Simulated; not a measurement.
# Al(111) with 4 layers of random Al-Ru, 2x2: scattering by chemical disorder

How strongly does chemical disorder scatter in Al(111) with 4 layers of random Al-Ru, 2x2?

Calculated with an electronic-structure code; plane-wave DFT, PBE, PAW files; ballistic transport by layer matching (Landauer), zero bias; PAW set soft_1.

**1. Starting point**

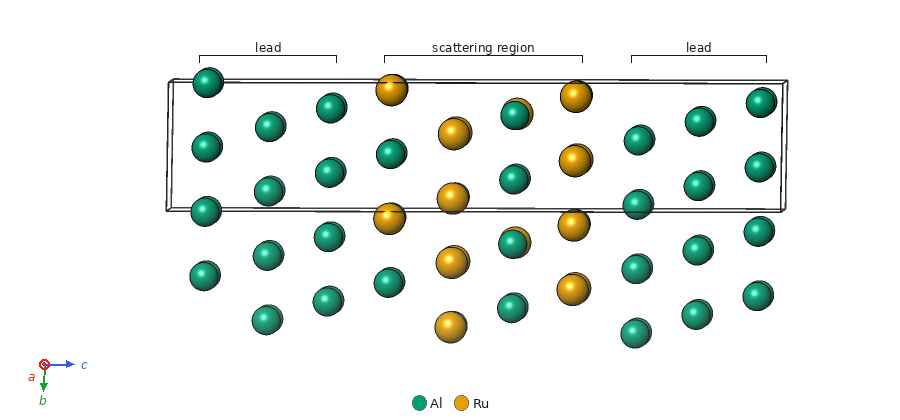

The cell as given, from the side, with the c axis across the page (aluminium teal, ruthenium orange). 1×2×1 cells are drawn.

The cell holds 40 atoms: 32 Al and 8 Ru. Its edges and angles: a = 5.725 Å, b = 5.725 Å, c = 23.429 Å, α = 93.5°, β = 86.5°, γ = 120.0°. It derives from Al. Regions: lead, 24 atoms (24 Al); scattering region, 16 atoms (8 Ru and 8 Al). The structure is stacked along c, and the current runs across the ab planes.

**2. With 4 alloy layers**

In 4 layers a share of 0.5 of the sites is given to Ru at random. The layers about the cell's end stay perfect and serve as the lead. Disorder leaves little or no symmetry, which makes such runs dear. Energies from -0.05 to 0.05 eV in steps of 0.05 eV are too few for the program's thermal sum, so it prints no conductance; for a metal the transmission near the Fermi level serves, at a fraction of the cost.

input.yaml

```yaml
crystal:
  lattice:
    - [5.7246940741, 0.0, 0.0]
    - [-2.862347037, 4.957730497, 0.0]
    - [1.4311735185, -0.8262884162, 23.3709656917]
  atoms:
    - { symbol: Al, position: [0.9916666667, 0.0083333333, 0.05] }
    - { symbol: Al, position: [0.9916666667, 0.5083333333, 0.05] }
    - { symbol: Al, position: [0.4916666667, 0.0083333333, 0.05] }
    - { symbol: Al, position: [0.4916666667, 0.5083333333, 0.05] }
    - { symbol: Al, position: [0.1416666667, 0.3583333333, 0.15] }
    - { symbol: Al, position: [0.1416666667, 0.8583333333, 0.15] }
    - { symbol: Al, position: [0.6416666667, 0.3583333333, 0.15] }
    - { symbol: Al, position: [0.6416666667, 0.8583333333, 0.15] }
    - { symbol: Al, position: [0.2916666667, 0.2083333333, 0.25] }
    - { symbol: Al, position: [0.2916666667, 0.7083333333, 0.25] }
    - { symbol: Al, position: [0.7916666667, 0.2083333333, 0.25] }
    - { symbol: Al, position: [0.7916666667, 0.7083333333, 0.25] }
    - { symbol: Ru, position: [0.9416666667, 0.0583333333, 0.35] }
    - { symbol: Al, position: [0.9416666667, 0.5583333333, 0.35] }
    - { symbol: Al, position: [0.4416666667, 0.0583333333, 0.35] }
    - { symbol: Al, position: [0.4416666667, 0.5583333333, 0.35] }
    - { symbol: Ru, position: [0.0916666667, 0.4083333333, 0.45] }
    - { symbol: Al, position: [0.0916666667, 0.9083333333, 0.45] }
    - { symbol: Ru, position: [0.5916666667, 0.4083333333, 0.45] }
    - { symbol: Ru, position: [0.5916666667, 0.9083333333, 0.45] }
    - { symbol: Ru, position: [0.2416666667, 0.2583333333, 0.55] }
    - { symbol: Al, position: [0.2416666667, 0.7583333333, 0.55] }
    - { symbol: Al, position: [0.7416666667, 0.2583333333, 0.55] }
    - { symbol: Al, position: [0.7416666667, 0.7583333333, 0.55] }
    - { symbol: Ru, position: [0.8916666667, 0.1083333333, 0.65] }
    - { symbol: Ru, position: [0.8916666667, 0.6083333333, 0.65] }
    - { symbol: Al, position: [0.3916666667, 0.1083333333, 0.65] }
    - { symbol: Ru, position: [0.3916666667, 0.6083333333, 0.65] }
    - { symbol: Al, position: [0.0416666667, 0.4583333333, 0.75] }
    - { symbol: Al, position: [0.0416666667, 0.9583333333, 0.75] }
    - { symbol: Al, position: [0.5416666667, 0.4583333333, 0.75] }
    - { symbol: Al, position: [0.5416666667, 0.9583333333, 0.75] }
    - { symbol: Al, position: [0.1916666667, 0.3083333333, 0.85] }
    - { symbol: Al, position: [0.1916666667, 0.8083333333, 0.85] }
    - { symbol: Al, position: [0.6916666667, 0.3083333333, 0.85] }
    - { symbol: Al, position: [0.6916666667, 0.8083333333, 0.85] }
    - { symbol: Al, position: [0.8416666667, 0.1583333333, 0.95] }
    - { symbol: Al, position: [0.8416666667, 0.6583333333, 0.95] }
    - { symbol: Al, position: [0.3416666667, 0.1583333333, 0.95] }
    - { symbol: Al, position: [0.3416666667, 0.6583333333, 0.95] }
kpoints:
  mp_grid: { grid: [5, 5, 1] }
hamiltonian:
  xc: pbe
  pseudopotentials: { kind: paw, paw: { folder: soft_1 } }
scf:
  occupations: { method: fermi_dirac, width: 0.1 }
output:
  transmission:
    leads: [[0, 4]]
    kmesh: [10, 10]
    e_range: [-0.05, 0.05]
    de: 0.05
  write_potential: true
  write_density: true
  volumetric_format: npy
```

Run with:

```sh
> dft run input.yaml --threads 4 --pin off --max-ram 15360MiB --backend cpu --events-out ev --progress --plain --runs-dir out
```

Numbers of over 12 decimals in the logs are rounded to 6 here.

Output:

```text
Engine: dft, aarch64-unknown-linux-gnu
Pseudopotentials: kind: paw
Pseudopotential: Al, paw, valence charge 3, recommended cutoff 420 eV (normal), soft_1/Al.paw
Pseudopotential: Ru, paw, valence charge 16, recommended cutoff 420 eV (normal), soft_1/Ru.paw
Functional definition: PBE
  parameter kappa = 0.804
  parameter beta = 0.066725
  exchange = pbe_x(kappa = kappa, mu = beta*pi^2/3)
  correlation = pbe_c(beta = beta)
Crystal: 40 atoms, lattice volume = 663.303 Å³
Basis set: ecut = 420 eV, 13043 PW (Γ)
Bands: 152, of which v1, the nominal top of the filled ones, is band 112 counted from 1 (111 counted from 0)
Symmetry: 1 space group operations
Space group: P1 (ITA 1), of the structure as read, at distance tolerance 8.7e-5 Å
k-points: 13 of 25 (time reversal used)
Non-local potential: Al, projectors of the file, l = 0: 2, l = 1: 2, l = 2: 1
Non-local potential: Ru, projectors of the file, l = 0: 3, l = 1: 2, l = 2: 2, l = 3: 1
PAW form: soft (Blöchl's): semilocal exchange-correlation on the pseudo side does not see the compensation charge
PAW one-centre angular grid: Al, 110 points (default); XC on 64 Gauss nodes
PAW one-centre angular grid: Ru, 590 points (default); XC on 64 Gauss nodes
Initial density: superposition of atomic densities (chi_scale 0.1, normalization cell, long waves of neutral atoms (reshape's long-wave potential 8.50 eV rms, cloud 2.67 Å wide))
Initial wavefunctions: pseudopotential atomic-orbital guess
Functional: x = pbe(κ = 0.804, μ = 0.219515), c = pbe(β = 0.066725)
SCF iter   1: F=—  HF=-64260.928367 eV  |F-HF|=—  |Δ(HF+E_count)|=         —  Δρ=1.43e-1  dr2=1.23e3  ethr=3.10e-3  ⟨swp⟩=6.8  Hψ=8151  notcnv=0
preconditioner: auto → Kerker (q_TF=auto, 2.277 Å⁻¹)  [metal: Δε(μ)=0.016 eV  Ē_g=5.671 eV  σ=0.100 eV  W_gap=0.04  n_scr=126 (ndim 8)  ℏωp=18.2 eV  f_vac=0.000  D(μ)=24.69/eV (n_scr^D=206)]
SCF iter   2: F=—  HF=-64235.697812 eV  |F-HF|=—  |Δ(HF+E_count)|=    2.52e1  Δρ=5.34e-2  dr2=1.53e2  ethr=3.10e-3  ⟨swp⟩=3.0  Hψ=4546  notcnv=0  defer=23
SCF iter   3: F=—  HF=-64232.566441 eV  |F-HF|=—  |Δ(HF+E_count)|=    3.13e0  Δρ=2.03e-2  dr2=1.66e1  ethr=3.10e-3  ⟨swp⟩=3.2  Hψ=3388  notcnv=0  defer=26
SCF iter   4: F=—  HF=-64232.389684 eV  |F-HF|=—  |Δ(HF+E_count)|=   1.77e-1  Δρ=1.39e-2  dr2=4.65e0  ethr=3.10e-3  ⟨swp⟩=2.0  Hψ=2447  notcnv=0  defer=56
SCF iter   5: F=—  HF=-64232.271300 eV  |F-HF|=—  |Δ(HF+E_count)|=   1.18e-1  Δρ=6.95e-3  dr2=1.62e0  ethr=2.08e-3  ⟨swp⟩=1.0  Hψ=1956  notcnv=0  defer=70
SCF iter   6: F=—  HF=-64232.228567 eV  |F-HF|=—  |Δ(HF+E_count)|=   4.27e-2  Δρ=2.11e-3  dr2=1.38e-1  ethr=7.24e-4  ⟨swp⟩=1.0  Hψ=1901  notcnv=0  defer=75
SCF iter   7: F=—  HF=-64232.225072 eV  |F-HF|=—  |Δ(HF+E_count)|=   3.49e-3  Δρ=1.56e-4  dr2=1.22e-3  ethr=6.15e-5  ⟨swp⟩=1.0  Hψ=1901  notcnv=0  defer=75
SCF iter   8: F=—  HF=-64232.225163 eV  |F-HF|=—  |Δ(HF+E_count)|=   9.06e-5  Δρ=4.79e-5  dr2=1.90e-4  ethr=5.44e-7  ⟨swp⟩=1.9  Hψ=1973  notcnv=0  defer=75
SCF iter   9: F=—  HF=-64232.225161 eV  |F-HF|=—  |Δ(HF+E_count)|=   1.93e-6  Δρ=5.24e-5  dr2=9.69e-5  ethr=8.48e-8  ⟨swp⟩=1.0  Hψ=1901  notcnv=0  defer=75
SCF iter  10: F=—  HF=-64232.225303 eV  |F-HF|=—  |Δ(HF+E_count)|=   1.42e-4  Δρ=4.02e-6  dr2=2.08e-7  ethr=4.33e-8  ⟨swp⟩=1.0  Hψ=1967  notcnv=0  defer=75
SCF iter  11: F=-64232.225303 eV  HF=-64232.225303 eV  |F-HF|=5.33e-8  |Δ(HF+E_count)|=   5.58e-8  Δρ=2.16e-6  dr2=5.96e-8  ethr=4.46e-11  ⟨swp⟩=11.8  Hψ=6045  notcnv=0
SCF 1 converged in 11 iterations: F = -64232.225303 eV  dr2 = 5.96e-8
  greatest PAW one-centre occupation: 1.000 electrons in one spin orbital (limit 2), on the Ru atom at site 12 (counted from 0), in its partial waves of l = 0
transmission: 189 of 1872 steps passed
transmission: 378 of 1872 steps passed
[...]
transmission: 1872 of 1872 steps passed
SCF converged after 11 iterations
Free energy (F): -64232.225303 eV
Harris-Foulkes:  -64232.225303 eV  (|F-HF|=5.33e-8)
Internal energy: -64231.180609 eV  (E = F + TS)
E sigma→0 (E₀):  -64231.702956 eV
Entropy (-TS):   -1.044694 eV (-26.117 meV/atom)
Fermi energy:    9.842839 eV
--- Per-component energies (eV) ---
  E_band       = -1530.966251
  E_kinetic    = 4361.999868
  E_local      = -68865.423526  (includes V_loc(G=0)·N_el)
  E_nonlocal   = 3634.954263
  E_hartree    = 32186.588255
  E_xc         = -2544.656373
  E_vxc        = -2624.592295  (∫ρ·V_xc dr)
  E_paw        = -43038.717356  (= ΣΔE_a)
  E_vpaw       = -2411.047098  (= ΣTr[D̂ρ^β])
  E_aug_tail   = 0.005419  (compensation charges beyond the density's cutoff)
  E_ewald      = 10034.068841
  E_smearing   = -1.044694  (= −TS)
  E_closure    = -0.000000  (closes the sum)
  Σ components = -64232.225303   (vs F -64232.225303, Δ=0.00e0)
--- Band table (eV; the first three rows and the last of 13) ---
  k-point 0: bands = [... 108 lower, 9.4902, 9.4965, 9.5844, 9.5896, 9.6038, 9.6992, 9.7386, 9.7874, ... 36 higher]
  k-point 1: bands = [... 108 lower, 9.4976, 9.5299, 9.5973, 9.7058, 9.7269, 9.8098, 9.9039, 9.9147, ... 36 higher]
  k-point 2: bands = [... 108 lower, 9.7669, 9.8042, 9.8509, 9.8795, 9.9323, 9.9793, 10.0383, 10.1521, ... 36 higher]
  k-point 12: bands = [... 108 lower, 9.6391, 9.6943, 9.7710, 9.7855, 9.8700, 9.9345, 10.0221, 10.0551, ... 36 higher]
--- Transmission ---
  basis      : 253 plane waves across, 36 finite elements along
  points     : 52, standing for a mesh of 10 x 10
  energies   : 3 from -0.050000 to 0.050000 eV about the Fermi level, 0.050000 eV apart; the leads are filled to 0.000000 eV, and channels, transmission and decay are at 0.000000 eV
  crystal 0  : Al4, at the sites [0, 4], period 2.3371 Å, over 14.02 Å; its Hamiltonian steps by up to 37.4 meV: too much for a lead, lay more layers or, if its atoms are ordered, name the step of that order
    offset         : up to 0.0000 Å between an atom of the period and one for which it stands
    channels       : 5.590000e0 a spin
    conductance    : none, the energies end too early or step too widely for 300 K: set another output.transmission.e_range or a lower de, or, where they end at an eighth of basis.ecutwfc, a higher one
  junction   : crystal 0 to crystal 0, 0.70 to 21.73 Å
    transmission   : 1.852025e0 a spin
    conductance    : none, the energies end too early or step too widely for 300 K: set another output.transmission.e_range or a lower de, or, where they end at an eighth of basis.ecutwfc, a higher one
```

Wall time 5.2 min (4 threads of Arm Neoverse V2, shared host); peak memory 2.5 GiB.

In the SCF lines HF is the Harris–Foulkes energy and dr2 the Hartree energy of the density residual, in eV; the loop may stop once dr2 is under the threshold and the program's other checks hold. Hψ counts applications of the Hamiltonian.

Numbers from this step:

```yaml
free_energy: -64232.2253 eV
energy_at_zero_smearing: -64231.7030 eV
fermi_energy: 9.843 eV
cell_area: 28.38 Å²
transmission_per_spin_nearest_the_fermi_level: 1.852
open_channels_per_spin_nearest_the_fermi_level: 5.59
step_of_the_lead_s_potential: 37.4 meV
```

Per spin. The transmission, zone mean by energy, zero at the Fermi level:

```csv
energy (eV),"transmission, zone mean"
-0.0500,1.83
0.0000,1.85
0.0500,1.83
```

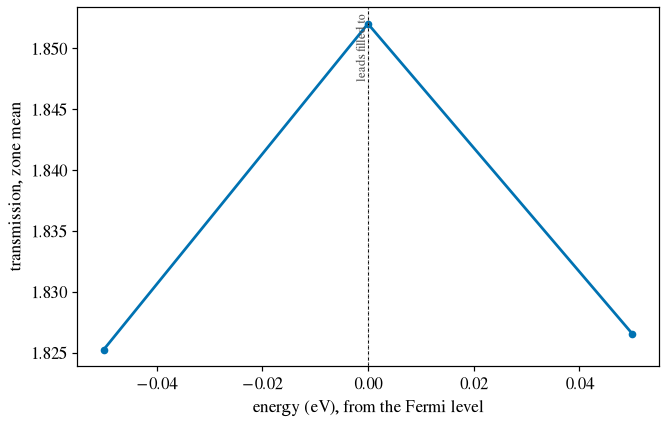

Transmission, zone mean against energy.

Per spin. The open channels, zone mean, lead by energy, zero at the Fermi level:

```csv
energy (eV),"open channels, zone mean, lead"
-0.0500,5.29
0.0000,5.59
0.0500,5.51
```

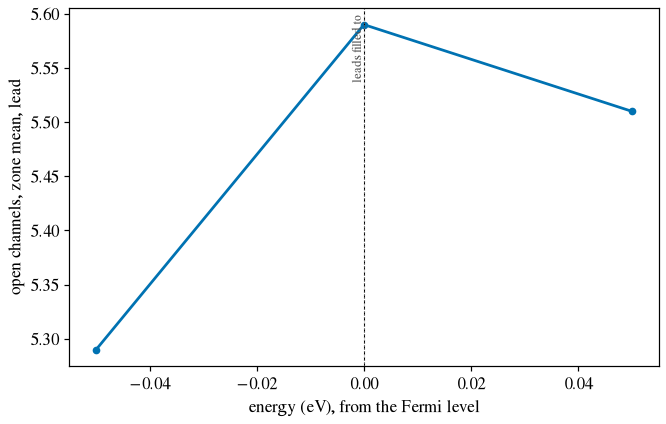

Open channels, zone mean, lead, plotted against energy.

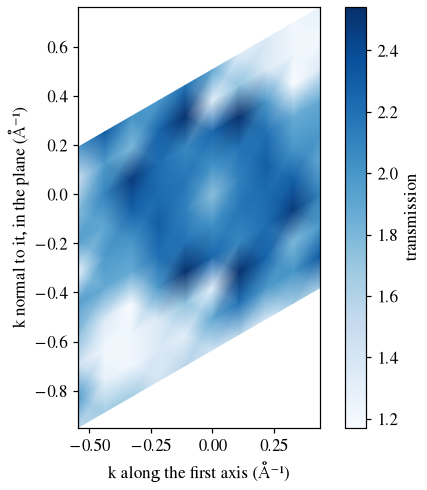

Transmission over k1 and k2. At 0.0000 eV from the Fermi level.

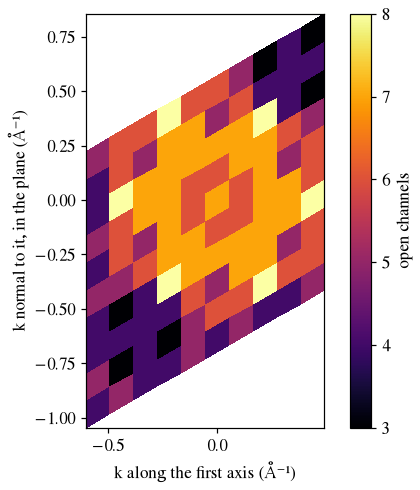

Open channels over k1 and k2. At 0.0000 eV from the Fermi level.

Over the solved energies the transmission per spin lies between 1.83 and 1.85, out of 5.46 channels of the lead on average (up to 5.59). The log calls the step of a lead's potential too much.

(Part 1 of 2 ends here.)

[Logs are printed without paths, hosts, clocks, repeated set-up lines and the standing remarks that a program may print on its own settings, such as how far it seeks lower states.]

[Hosts, paths, dates, database ids (printed as entryN), source tags and the programs' standing remarks are cut or masked in the printed files.]
